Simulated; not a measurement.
# TiRu3O8: the cost of one run

Method: DFT PBE, scalar-relativistic, plane waves, PAW.

### 1 The system as given

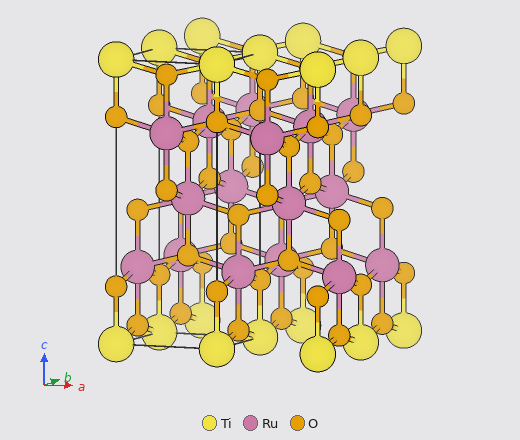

The starting structure, seen slightly off an axis (titanium yellow, ruthenium pink, oxygen amber). 2×2×1 cells are drawn. Atoms on the faces are drawn again on the opposite ones.

Structure file:

```
CELL_PARAMETERS angstrom
3.81958 0.00000 0.00000
0.00000 3.81958 0.00000
0.00000 0.00000 9.98373
ATOMIC_POSITIONS crystal
Ti 0.00000 0.00000 0.00000
Ru 0.50000 0.50000 0.50000
Ru 0.00000 0.50000 0.25041
Ru 0.50000 0.00000 0.74959
O 0.00000 0.00000 0.20192
O 0.50000 0.50000 0.70008
O 0.00000 0.50000 0.45072
O 0.50000 0.00000 0.95522
O 0.00000 0.50000 0.04478
O 0.50000 0.00000 0.54928
O 0.00000 0.00000 0.79808
O 0.50000 0.50000 0.29992
```

The cell was relaxed beforehand at this level, from a generated guess; it is a trial structure. At a tolerance of 0.05 Å it has space group P-4m2 (No. 115); it has 12.14 Å³/atom, an uncorrected energy of -1.36 eV/atom over the elements.

### 2 Static run: bands, density of states and charges

Contents of input.yaml:

```yaml
crystal:
  lattice:
    - [3.8195849647, 0.0, 0.0]
    - [0.0, 3.8195849647, 0.0]
    - [0.0, 0.0, 9.9837307577]
  atoms:
    - { symbol: Ti, position: [0.0, 0.0, 0.0] }
    - { symbol: Ru, position: [0.5, 0.5, 0.5] }
    - { symbol: Ru, position: [0.0, 0.5, 0.2504099012] }
    - { symbol: Ru, position: [0.5, 0.0, 0.7495900988] }
    - { symbol: O, position: [0.0, 0.0, 0.20191562] }
    - { symbol: O, position: [0.5, 0.5, 0.7000815576] }
    - { symbol: O, position: [0.0, 0.5, 0.4507204214] }
    - { symbol: O, position: [0.5, 0.0, 0.9552197307] }
    - { symbol: O, position: [0.0, 0.5, 0.0447802693] }
    - { symbol: O, position: [0.5, 0.0, 0.5492795786] }
    - { symbol: O, position: [0.0, 0.0, 0.79808438] }
    - { symbol: O, position: [0.5, 0.5, 0.2999184424] }
basis:
  ecutwfc: 420
kpoints:
  mp_grid: { grid: [10, 10, 4] }
  band_path:
    path:
      - [[0.0, 0.0, 0.0], [0.0, 0.5, 0.0], [0.5, 0.5, 0.0], [0.0, 0.0, 0.0], [0.0, 0.0, 0.5], [0.0, 0.5, 0.5], [0.5, 0.5, 0.5], [0.0, 0.0, 0.5]]
      - [[0.0, 0.5, 0.0], [0.0, 0.5, 0.5]]
      - [[0.5, 0.5, 0.0], [0.5, 0.5, 0.5]]
    npoints: 10
hamiltonian:
  xc: pbe
scf:
  occupations: { method: gaussian, width: 0.1 }
  n_extra_bands: 30
output:
  forces: true
  stress: true
  eigenvalues: true
  populations: true
  dos: { projected: true, de: 0.02, nscf_kmesh: { grid: [12, 12, 5] } }
  bader: false
```

Command:

```bash
> dft run input.yaml --threads 4 --pin off --max-ram 8192MiB --backend cpu --events-out ev --progress --plain --runs-dir out
```

What time and memory should one allow on 4 threads of Intel Xeon Platinum 8375C at 2.90GHz (Ice Lake), shared host?

About 55 s, with a peak of 1.3 GiB.
